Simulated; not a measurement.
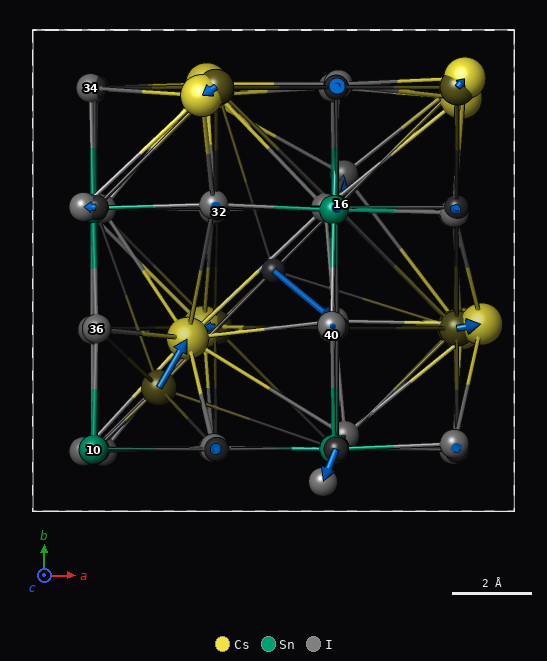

A relaxation of a defect cell of composition Cs8Sn8I25 (cell charge +1). The starting structure is drawn faded, the final one solid; blue arrows show the displacements, at their true length.

The picture is a ball-and-stick view of the cell of the calculation (origin shifted), seen along the c axis.

All numbers below come from an electronic-structure code, DFT, PBEsol, PAW, plane waves. (plane-wave cutoff 420 eV; k-point mesh 1 × 1 × 1; mesh shifted by (0.25, 0.25, 0.25); no spin polarisation; atoms relaxed in a fixed cell; force threshold 0.03 eV/Å; at most 80 steps)

### Atoms of which element are displaced furthest, and by how much?

Iodine: up to 2.03 Å, against 1.46 Å for caesium.

### Describe the change and its energy.

Over 27 geometry steps the energy falls by 10.637 eV per cell of the calculation. The largest force component goes from 16 to 0.022 eV/Å. The atom that moves furthest is an I atom (2.03 Å along [1 −1 0]). Largest moves by element: I 2.03 Å, Cs 1.46 Å, Sn 0.24 Å. The lattice vectors keep their values. Among the contacts that change: Cs–I 4.891 → 6.892 Å, I–I 4.820 → 2.931 Å, Cs–I 2.236 → 3.932 Å, Cs–I 6.486 → 4.853 Å. Among the angles between lasting bonds that change: Cs–I–I 178.4° → 92.1°, Cs–I–I 178.1° → 124.4°, Cs–I–I 90.0° → 140.9°.

Limits of the set-up: the cell is charged, on a uniform background, and energies carry no finite-size correction.

The PBEsol relaxation behind this (41 atoms in its input) took 49 s (wall time) on one NVIDIA GB300 GPU, with 8 threads of Arm Neoverse V2. The command was `dft run in.yaml --threads 8 --pin off --max-ram 118750MiB --runs-dir r --events-out ev --progress --plain --backend cuda --devices 0,`. The host was shared with other jobs. The program was a development build.
